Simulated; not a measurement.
# 6 CF4 in a periodic box: molecular dynamics, part 2 of 2

Purpose: to see how the packed molecules move, order and perhaps react. The start is relaxed first. Runs: 230 steps of 1.5 fs under a Langevin thermostat at 700 K; 310 steps of 1 fs under a Nosé-Hoover thermostat at 700 K. The molecules were packed at random to 1.46 g/cm³.

DFT PBE+D3(BJ), plane waves, PAW, scalar-relativistic, no spin polarisation. The steps go on from the part before.

## Step 7: Positions and forces

Extended XYZ, with forces in eV/Å:

```xyz
30
Lattice="8.437 0.000 0.000 0.000 8.437 0.000 0.000 0.000 8.437" Properties=species:S:1:pos:R:3:forces:R:3 pbc="T T T" time_fs=115.5 T=691 dE=1.7564
C     6.808    6.187    7.218    0.984    0.759    0.319
F     6.664    7.503    7.354   -0.621    0.455    0.170
F     7.061    5.667    8.441   -0.858   -0.196   -0.799
F     5.718    5.690    6.601    0.782   -0.138    0.776
F     7.920    6.020    6.496   -0.167   -0.688   -0.512
C     6.363    4.511    3.428    1.881    0.702   -0.488
F     6.547    5.690    3.992    0.122    1.186    0.247
F     7.540    3.836    3.604   -1.175   -0.533    0.418
F     5.280    4.003    3.939   -0.499   -1.428    0.606
F     6.209    4.649    2.126   -0.301   -0.035   -0.761
C     3.856    3.055    7.117    0.461   -1.435    0.677
F     4.709    3.390    8.194   -2.150    0.210   -1.846
F     2.874    2.159    7.644    1.979    2.221   -1.059
F     3.318    4.043    6.378   -0.325    0.232    2.140
F     4.621    2.448    6.219    0.284   -1.112    0.406
C     2.004    1.372    4.162   -1.430   -0.160   -2.341
F     2.791    1.965    3.253   -0.011   -0.017   -0.153
F     1.916    2.123    5.201    0.274    0.472    1.789
F     0.698    1.327    3.658    1.437   -0.669    0.133
F     2.490    0.151    4.384   -0.633    0.500    0.784
C     3.713    7.242    1.909   -0.371    3.273   -1.514
F     4.105    8.135    0.858    0.350   -2.085    0.823
F     3.739    5.957    1.568    0.750    0.875    0.403
F     4.448    7.631    2.968   -0.065   -1.485   -0.616
F     2.452    7.623    2.090   -0.578   -0.812    0.376
C     8.200    2.014    8.789   -0.806   -0.054    0.695
F     8.843    3.109    9.212   -0.159   -0.123   -0.077
F     7.285    1.626    9.719    1.017   -0.199    0.148
F     7.459    2.277    7.722    0.432    0.261   -0.939
F     9.106    1.063    8.532   -0.604    0.022    0.199
30
Lattice="8.437 0.000 0.000 0.000 8.437 0.000 0.000 0.000 8.437" Properties=species:S:1:pos:R:3:forces:R:3 pbc="T T T" time_fs=229.5 T=727 dE=1.7329
C     6.642    6.461    6.717   -1.154   -1.345    0.113
F     6.400    7.686    7.076   -0.070    1.408    0.108
F     6.874    5.710    7.772    1.035   -0.325    1.129
F     5.519    5.909    6.190    0.235    0.649   -0.921
F     7.665    6.423    5.881    0.275   -0.033   -0.291
C     6.468    4.417    3.299   -1.395   -0.113   -2.123
F     6.778    5.635    3.614   -0.714    1.806    0.391
F     7.571    3.751    3.420    0.695   -1.858    0.505
F     5.426    3.936    4.046    1.476    0.547   -1.169
F     6.110    4.402    1.927    0.001   -0.155    1.907
C     3.877    3.301    6.801    1.176   -0.727    0.225
F     4.827    3.749    7.698   -1.711   -0.110   -0.900
F     3.128    2.342    7.367   -0.797    1.159    0.703
F     3.145    4.335    6.265    1.063   -1.547    1.023
F     4.536    2.595    5.869    0.083    0.871   -0.589
C     1.691    1.533    4.146    0.245    2.739   -2.615
F     2.649    2.102    3.304   -0.141   -1.136    0.837
F     1.390    2.522    4.986   -1.023   -0.079    0.078
F     0.683    1.212    3.275    0.461   -0.142    1.636
F     2.109    0.536    4.833    0.538   -1.546    0.215
C     3.804    7.335    1.427    1.827   -0.232   -1.847
F     4.439    8.043    0.393   -0.337   -1.425    1.159
F     3.693    5.979    1.045   -0.156    2.590    0.729
F     4.478    7.453    2.549    1.159   -0.740    0.299
F     2.708    7.970    1.631   -2.639   -0.170   -0.262
C     8.431    2.218    8.777   -0.933    1.108    0.150
F     9.293    3.094    9.253    1.294    0.686   -0.494
F     7.626    1.993    9.802   -1.471   -0.566   -0.190
F     7.782    2.755    7.704    0.154   -0.303    0.690
F     8.983    1.098    8.412    0.823   -1.009   -0.496
30
Lattice="8.437 0.000 0.000 0.000 8.437 0.000 0.000 0.000 8.437" Properties=species:S:1:pos:R:3:forces:R:3 pbc="T T T" time_fs=345.0 T=644 dE=2.2584
C     6.731    6.399    6.431   -0.352    3.589   -0.279
F     6.659    7.737    6.892   -0.186   -1.514   -0.847
F     6.889    5.701    7.541    0.598   -0.651   -1.065
F     5.590    6.112    5.797    0.534   -0.134    0.658
F     7.736    6.433    5.486   -0.695   -1.057    1.566
C     6.625    4.587    2.744   -2.805    0.687   -0.038
F     7.183    5.774    2.478    0.462    0.205    1.729
F     7.484    3.640    2.694    1.665   -1.171    0.505
F     5.832    4.431    3.908    1.907    0.900   -1.132
F     5.752    4.464    1.767   -1.086   -0.767   -1.165
C     3.945    3.136    6.789   -1.182    2.141   -0.888
F     4.645    3.952    7.563   -0.656    0.039    1.340
F     3.244    2.184    7.382   -0.149    0.466    0.655
F     3.052    3.986    6.058    1.137   -1.496    0.968
F     4.812    2.591    6.013    0.867   -1.145   -1.929
C     1.394    1.763    4.424    2.067    0.494   -2.829
F     2.305    2.438    3.511   -1.467   -0.839    1.659
F     0.808    2.641    5.186    0.421    0.191    1.034
F     0.448    1.238    3.658    0.181   -0.866    0.082
F     2.170    0.834    5.040   -1.339    0.885   -0.103
C     3.851    7.169    1.489    0.822   -0.602   -1.440
F     4.822    7.525    0.547   -1.605   -0.677    0.570
F     3.482    5.886    1.388    0.901   -0.418   -0.274
F     4.358    7.445    2.635    1.235   -0.060    2.268
F     2.748    7.829    1.377   -1.565    1.865   -1.086
C     7.952    2.117    8.316   -1.647   -1.071    0.010
F     9.014    2.457    8.945    1.723    1.964    1.629
F     6.974    1.727    9.109   -0.861   -0.634    1.772
F     7.378    3.109    7.637    1.084    0.331   -1.216
F     8.323    1.046    7.652   -0.012   -0.655   -2.153
```

Reading of run 1. Against a set 700 K the second half averages 714 K with a spread of 80 K (in equilibrium 30 atoms would scatter by about 104 K, over a far longer run). Over the second half F atoms stand 0.6 Å (root mean square) from where they began, and the farthest move is 1.3 Å.

## Step 8: Run 2

310 steps of 1 fs under a Nosé-Hoover thermostat at 700 K, starting from the last frame of an earlier run, with new velocities.

input.yaml reads:

```yaml
accuracy: low
crystal:
  lattice:
    - [8.437137, 0.0, 0.0]
    - [0.0, 8.437137, 0.0]
    - [0.0, 0.0, 8.437137]
  atoms:
    - { symbol: C, position: [0.79773559, 0.75849334, 0.76223129] }
    - { symbol: F, position: [0.78928506, 0.91698511, 0.81688894] }
    - { symbol: F, position: [0.816474, 0.67573909, 0.89379816] }
    - { symbol: F, position: [0.66258604, 0.72436823, 0.68707914] }
    - { symbol: F, position: [0.91691588, 0.76247074, 0.65021378] }
    - { symbol: C, position: [0.78520991, 0.54360299, 0.32518691] }
    - { symbol: F, position: [0.85138918, 0.68438414, 0.29375472] }
    - { symbol: F, position: [0.88698109, 0.43138732, 0.31926653] }
    - { symbol: F, position: [0.69128324, 0.52519245, 0.46314794] }
    - { symbol: F, position: [0.68177492, 0.52907725, 0.20944323] }
    - { symbol: C, position: [0.4675787, 0.37169916, 0.80461434] }
    - { symbol: F, position: [0.55055152, 0.46838938, 0.89634198] }
    - { symbol: F, position: [0.38446003, 0.25889502, 0.87493185] }
    - { symbol: F, position: [0.36176983, 0.47245342, 0.71805464] }
    - { symbol: F, position: [0.57033744, 0.30713566, 0.71269776] }
    - { symbol: C, position: [0.16526927, 0.20898195, 0.52439673] }
    - { symbol: F, position: [0.27325783, 0.28890402, 0.41612831] }
    - { symbol: F, position: [0.09577796, 0.31306404, 0.61466868] }
    - { symbol: F, position: [0.05305369, 0.14674175, 0.43357547] }
    - { symbol: F, position: [0.25721265, 0.09887973, 0.5973401] }
    - { symbol: C, position: [0.45640324, 0.84966585, 0.17647397] }
    - { symbol: F, position: [0.57156705, 0.89192173, 0.06485652] }
    - { symbol: F, position: [0.41266766, 0.69761006, 0.16454857] }
    - { symbol: F, position: [0.5165174, 0.88242826, 0.31233859] }
    - { symbol: F, position: [0.32571156, 0.92797081, 0.1632705] }
    - { symbol: C, position: [0.94254134, 0.25091615, 0.98565566] }
    - { symbol: F, position: [1.06840391, 0.29125642, 1.06018227] }
    - { symbol: F, position: [0.82661088, 0.20466099, 1.07961331] }
    - { symbol: F, position: [0.87443591, 0.36848819, 0.9051379] }
    - { symbol: F, position: [0.98651818, 0.12401247, 0.90694401] }
basis:
  ecutwfc: 420.0
kpoints:
  mp_grid: { grid: [1, 1, 1] }
hamiltonian:
  xc: pbe
  dispersion: d3bj
scf:
  occupations: { method: fermi_dirac, width: 0.05 }
  lower_state_search: "off"
md:
  timestep: 1
  n_steps: 310
  ensemble: nvt_nose_hoover
  temperature: 700.0
  initial_velocities: maxwell_boltzmann
  seed: 64440
  nose_hoover: { tau: 50.0, chain_length: 3 }
```

Started as:

```console
> dft run input.yaml --threads 1 --pin off --max-ram 3072MiB --backend cpu --events-out ev --progress --plain --runs-dir out
```

The log of the run (excerpt; [...] marks lines left out):

```text
Warning: md: disabling space-group detection — thermal motion breaks the input geometry's symmetry, so no spatial operation reduces the k-mesh or symmetrises the density; time reversal is kept, so that k and −k are solved as one point where they differ and the mesh holds both, and exact [...]
Warning: RAYON_NUM_THREADS=1 ignored (pool sized by the plan → 1); use --threads N
[...]
Pseudopotentials: kind: paw
Pseudopotential: C, paw, valence charge 4, recommended cutoff 420 eV (normal), C.paw
Pseudopotential: F, paw, valence charge 7, recommended cutoff 420 eV (normal), F.paw
Functional definition: PBE
[...]
Crystal: 30 atoms, lattice volume = 600.600 Å³
Basis set: ecut = 420 eV, 11753 PW (Γ), exchange–correlation on 120×120×120 points (8 copies of the dense FFT grid, shifted against one another)
Bands: 126, of which v1, the nominal top of the filled ones, is band 96 counted from 1 (95 counted from 0)
Symmetry: 1 space group operations
k-points: 1
[...]
SCF iter   1: F=—  HF=-20894.725455 eV  |F-HF|=—  |Δ(HF+E_count)|=         —  Δρ=2.95e-3  dr2=3.37e-2  ethr=1.77e-3  ⟨swp⟩=6.0  Hψ=467  notcnv=0  defer=19
[...]
md step     0: t =     0.00 fs  T =   700.0 K  F+E_penalty+E_count = -20894.72546932 eV  E_kin = 2.623978 eV  conserved = -20892.10149135 eV  (8 SCF iters)
[...]
md step     5: t =     5.00 fs  T =   755.9 K  F+E_penalty+E_count = -20894.93564187 eV  E_kin = 2.833549 eV  conserved = -20892.10156787 eV  (4 SCF iters)
md step     6: t =     6.00 fs  T =   773.6 K  F+E_penalty+E_count = -20895.00328170 eV  E_kin = 2.899864 eV  conserved = -20892.10242185 eV  (4 SCF iters)
```

## Step 9: The output, continued: dynamics from the last frame of the run before

Output, continued (excerpt; [...] marks lines left out):

```text
md step     7: t =     7.00 fs  T =   788.8 K  F+E_penalty+E_count = -20895.06200741 eV  E_kin = 2.956974 eV  conserved = -20892.10330914 eV  (4 SCF iters)
[...]
md step    22: t =    22.00 fs  T =   720.1 K  F+E_penalty+E_count = -20894.84675619 eV  E_kin = 2.699283 eV  conserved = -20892.10057981 eV  (4 SCF iters)
[...]
md step    37: t =    37.00 fs  T =   694.5 K  F+E_penalty+E_count = -20894.81992221 eV  E_kin = 2.603445 eV  conserved = -20892.10142547 eV  (4 SCF iters)
[...]
md step    52: t =    52.00 fs  T =   683.0 K  F+E_penalty+E_count = -20894.87257254 eV  E_kin = 2.560406 eV  conserved = -20892.10151963 eV  (4 SCF iters)
[...]
md step    65: t =    65.00 fs 
[...]
md step   310: t =   310.00 fs  T =   722.0 K  F+E_penalty+E_count = -20894.65907197 eV  E_kin = 2.706282 eV  conserved = -20892.10045232 eV  (7 SCF iters)
SCF converged after 7 iterations
Free energy (F): -20894.659072 eV
[...]
E sigma→0 (E₀):  -20894.659072 eV
Fermi energy:    -0.859254 eV
[...]
--- Forces (eV/Å), atoms counted from 1 ---
  atom   1  C     -2.30541595     0.11835312     4.22584123
  atom   2  F      1.76887884    -1.86816853     0.01352118
  atom   3  F     -0.67065647     0.17634873    -1.67265456
  atom   4  F     -0.24519452     1.74318451    -1.02442510
  atom   5  F      1.51376274    -0.01971299    -2.07906367
  atom   6  C     -0.47131913     1.67561138    -1.71306943
  atom   7  F      0.66533507     0.33105778    -0.92317067
  atom   8  F      0.68577042     0.29990813    -0.64522035
[...]
--- MD trajectory: 310 steps, t = 0.0 → 310.0 fs ---
  final state: T = 722.0 K   F+E_penalty+E_count = -20894.65907197 eV   E_kin = 2.706282 eV
  conserved energy: peak-to-peak 7.827e-3 eV (2.609e-4 eV/atom) over 310.0 fs
```

Wall time 21 min (1 thread of Arm Neoverse V1, shared host); peak memory 0.59 GiB.

## Step 10: What the atoms did

The trajectory, every 23 steps (energies from step 0); msd is the mean square displacement from the start, the centre of mass held:

```csv
time (fs),T (K),potential energy change (meV/atom),conserved energy change (meV/atom),msd F (Å²),msd C (Å²)
0.0,700,0.0,0.00,0.000,0.000
23.0,699,-1.5,0.06,0.040,0.011
46.0,755,-12.5,-0.07,0.096,0.033
69.0,681,-9.3,0.00,0.180,0.051
92.0,582,-5.6,-0.02,0.292,0.087
115.0,546,-11.1,-0.05,0.416,0.095
138.0,540,-18.5,-0.10,0.558,0.150
161.0,565,-24.9,-0.14,0.678,0.217
184.0,566,-21.9,-0.05,0.859,0.283
207.0,611,-14.6,-0.07,1.032,0.355
230.0,594,5.2,0.04,1.207,0.364
253.0,664,6.2,-0.01,1.433,0.485
276.0,815,-8.5,-0.09,1.645,0.579
299.0,753,-0.4,0.07,1.906,0.660
310.0,722,2.2,0.03,2.016,0.678
```

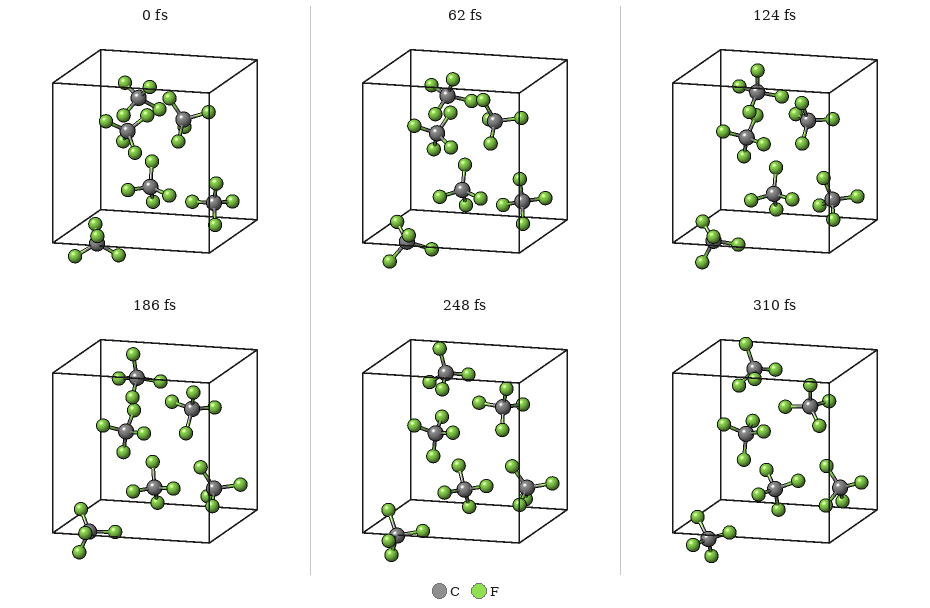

The system at six times, viewed slightly off an axis. Each atom of the cell is drawn once. Atoms are followed across the cell's faces. Sticks are the contacts of the first frame, kept unless stretched by 40 %.

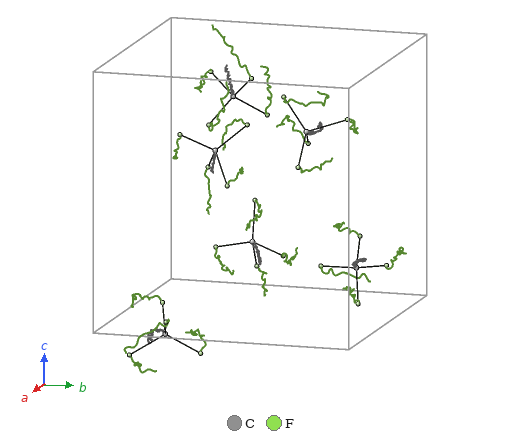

The track of every atom over the whole run, drawn from its starting place (pale balls).

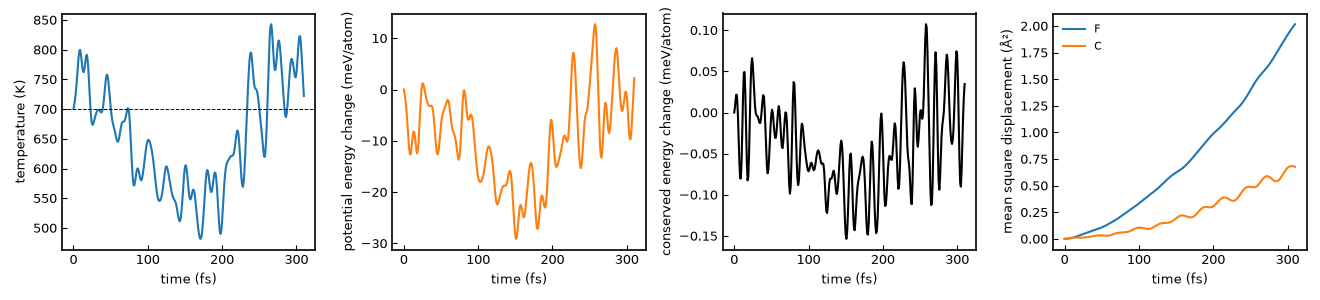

Traces against time; each panel has its own scale. The dashed line is the set temperature.

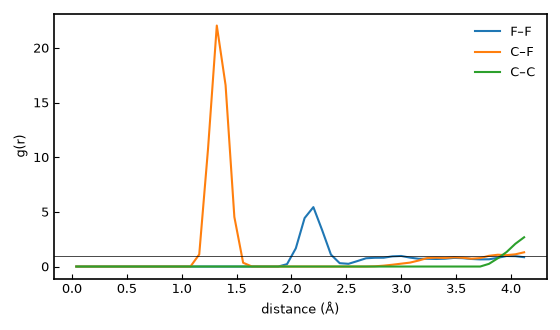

Pair distribution functions over the second half of the run, in bins of 0.08 Å, lightly smoothed, out to 4.2 Å.

First peaks of g(r) (not always the tallest), and, where a minimum follows, the mean number of second-named atoms round a first-named one up to the next minimum:

| pair | peak (Å) | height | minimum (Å) | neighbours |
| --- | --- | --- | --- | --- |
| F–F | 2.20 | 5.4 | 2.52 | 3.1 |
| C–F | 1.32 | 22.0 | 1.72 | 4.0 |

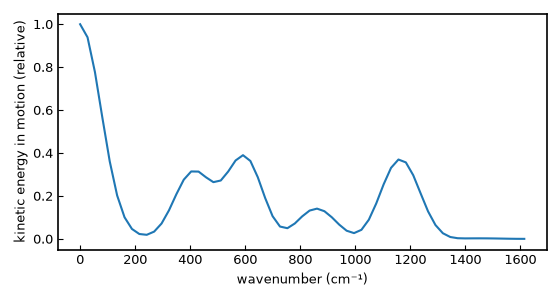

Power spectrum of the mass-weighted velocities; a run of 310 fs resolves no finer than about 220 cm⁻¹.

## Step 11: Positions and forces

Extended XYZ, with forces in eV/Å:

```xyz
30
Lattice="8.437 0.000 0.000 0.000 8.437 0.000 0.000 0.000 8.437" Properties=species:S:1:pos:R:3:forces:R:3 pbc="T T T" time_fs=103.0 T=644 dE=-0.5410
C     6.555    6.590    6.405   -1.532   -2.512   -2.634
F     5.962    7.751    6.433   -0.069    0.576    0.013
F     7.288    6.380    7.450    0.242   -0.238    0.967
F     5.526    5.584    6.243    1.532    1.622    1.038
F     7.302    6.415    5.283   -0.019    0.878    0.829
C     6.895    4.869    2.452    1.743   -0.611    2.845
F     7.542    6.046    2.331   -0.156   -0.581    0.195
F     7.791    3.835    2.359   -0.357    0.924   -0.239
F     6.295    4.734    3.656    0.601    0.334    0.171
F     5.966    4.771    1.609   -1.815   -0.248   -2.977
C     3.879    3.073    7.097    1.203   -1.349   -1.835
F     4.452    3.302    8.261   -0.385    0.503    0.179
F     3.206    1.894    7.200   -0.258    1.021   -0.059
F     3.197    4.081    6.613   -1.775    0.587    1.121
F     4.802    2.916    6.107    0.736   -0.884    0.588
C     1.467    1.749    4.166   -0.720   -0.140    1.715
F     2.198    2.834    3.952    0.211   -0.126   -0.412
F     0.550    2.078    5.152    1.120   -0.462   -0.673
F     0.772    1.363    3.131   -0.138    0.027   -1.040
F     2.254    0.714    4.549   -0.337    0.735    0.147
C     3.986    7.163    1.601   -1.151   -0.091    1.190
F     5.079    7.418    0.833   -1.942    0.006    0.169
F     3.216    6.114    1.240    0.643    0.617   -1.220
F     4.455    6.785    2.800   -0.043    1.127    0.226
F     3.082    8.254    1.703    2.295   -1.484   -0.354
C     7.655    1.952    8.325    1.672   -0.201    1.411
F     8.901    2.293    8.830   -1.367    0.080   -0.429
F     7.054    1.159    9.282    0.279    0.925   -1.446
F     6.922    3.079    8.125    1.091   -1.679   -0.262
F     7.936    1.241    7.215   -1.302    0.643    0.777
30
Lattice="8.437 0.000 0.000 0.000 8.437 0.000 0.000 0.000 8.437" Properties=species:S:1:pos:R:3:forces:R:3 pbc="T T T" time_fs=207.0 T=611 dE=-0.4392
C     6.364    6.767    6.469    3.929    2.046    0.136
F     5.382    7.586    6.301   -1.521    1.173    0.225
F     7.237    7.141    7.456   -1.131   -0.405    1.193
F     5.963    5.591    6.702   -0.987   -2.701    0.092
F     7.195    6.887    5.421   -0.373   -0.790   -1.601
C     7.238    4.988    2.338   -1.151   -0.370    0.124
F     7.639    6.277    2.579    0.187   -1.603   -1.444
F     8.256    4.079    2.185   -0.976    1.775    0.195
F     6.516    4.681    3.428    0.236   -0.547   -0.244
F     6.376    4.849    1.242    1.692    0.865    1.513
C     3.589    2.836    7.288   -2.108    1.343    0.747
F     3.757    2.787    8.658    0.592   -0.384   -1.665
F     2.930    1.755    6.862    0.592   -0.180    0.350
F     2.797    3.916    7.058   -0.202   -0.113    0.219
F     4.662    3.049    6.573    1.213   -0.667    0.372
C     1.554    1.735    3.910   -0.675   -0.776   -0.223
F     2.165    2.896    3.947    0.742    0.640    0.385
F     0.495    1.758    4.722   -0.518    0.319   -0.145
F     1.223    1.487    2.648   -0.815    0.203   -0.494
F     2.296    0.713    4.286    1.130   -0.312    0.792
C     3.911    7.313    1.773   -1.965   -0.637   -1.239
F     4.956    7.355    0.989    1.300    0.546   -0.098
F     2.974    6.601    1.086   -0.655    0.858   -0.331
F     4.100    6.569    2.832    0.895    0.472    1.574
F     3.480    8.575    2.043    0.554   -1.298   -0.118
C     7.801    1.600    8.384    0.983    2.057   -3.144
F     9.123    1.733    8.513    0.064   -0.175   -0.254
F     7.388    0.906    9.399   -1.267    0.150    0.197
F     7.318    2.913    8.199   -0.054   -1.857    1.306
F     7.507    1.034    7.158    0.289    0.369    1.580
30
Lattice="8.437 0.000 0.000 0.000 8.437 0.000 0.000 0.000 8.437" Properties=species:S:1:pos:R:3:forces:R:3 pbc="T T T" time_fs=310.0 T=722 dE=0.0664
C     6.325    6.641    6.536   -2.305    0.118    4.226
F     5.025    7.265    6.574    1.769   -1.868    0.013
F     6.909    6.823    7.786   -0.671    0.176   -1.673
F     6.265    5.283    6.413   -0.245    1.743   -1.024
F     6.963    7.326    5.684    1.514   -0.020   -2.079
C     7.632    5.147    2.350   -0.471    1.676   -1.713
F     7.649    6.398    2.865    0.665    0.331   -0.923
F     8.844    4.629    2.274    0.686    0.300   -0.645
F     6.951    4.473    3.170   -2.143   -2.560    2.171
F     6.979    5.133    1.123    1.313    0.064    1.448
C     3.225    2.691    7.615    1.961   -1.827   -0.589
F     3.121    2.196    8.876    0.628    0.230   -1.275
F     3.007    1.794    6.636    0.557   -1.126    0.604
F     2.281    3.537    7.434   -0.581    2.769    0.302
F     4.553    3.109    7.385   -2.118    0.212    0.859
C     1.521    1.722    3.770    0.683    0.906   -0.647
F     2.208    2.880    4.116   -1.387   -1.050   -0.320
F     0.252    1.689    4.191    0.279    0.820   -0.290
F     1.575    1.617    2.410   -0.415    0.081    1.232
F     2.135    0.714    4.335    0.564   -0.774    0.085
C     3.738    7.466    1.760    2.972   -1.071   -1.963
F     4.818    7.026    1.011    0.426    0.236    1.109
F     2.793    7.306    0.836   -1.684    0.822    1.251
F     3.646    6.707    2.834   -0.941   -0.441    0.132
F     4.012    8.696    2.166   -0.764    0.344   -0.372
C     7.941    1.646    7.992    0.015   -1.841    3.892
F     9.159    1.193    7.900    1.344   -1.842   -1.181
F     7.290    0.863    8.966    0.413    0.799   -0.669
F     8.108    2.836    8.444   -0.874    2.863    0.805
F     7.240    1.599    6.945   -1.187   -0.072   -2.768
```

On run 2: Against a set 700 K the second half averages 661 K, going from 563 to 722 K over that half. The conserved energy strays from its start by at most 0.15 meV/atom, 0.2 % of the mean kinetic energy, so a step of 1 fs is short enough over this time. Over the second half F atoms stand 1.1 Å (root mean square) from where they began, and the farthest move is 2.7 Å.

## Step 12: Outcome

This closing draws on all 2 parts.

```
                                     quantity                                    value
                      relaxation of the start                  8 moves, 1.411 eV lower
                                run 1: length                      230 steps of 1.5 fs
      run 1: temperature, first and last step                            677 and 644 K
              run 1: temperature, second half            mean 714 K, from 510 to 948 K
         run 1: potential energy, second half  +62 meV/atom from this run's first step
 run 1: mean square displacement, second half                      F 0.395, C 0.229 Å²
                                run 2: length                        310 steps of 1 fs
      run 2: temperature, first and last step                            700 and 722 K
              run 2: temperature, second half            mean 661 K, from 482 to 843 K
         run 2: potential energy, second half   -9 meV/atom from this run's first step
run 2: largest change of the conserved energy                            0.15 meV/atom
 run 2: mean square displacement, second half                        F 1.3, C 0.423 Å²
```

Mean temperatures of the second halves: 714 K, 661 K. In the last run: over the second half F atoms stand 1.1 Å (root mean square) from where they began, and the farthest move is 2.7 Å. Averages from a run of 310 fs with 30 atoms are rough. Accuracy level and mesh were kept low to afford the steps.
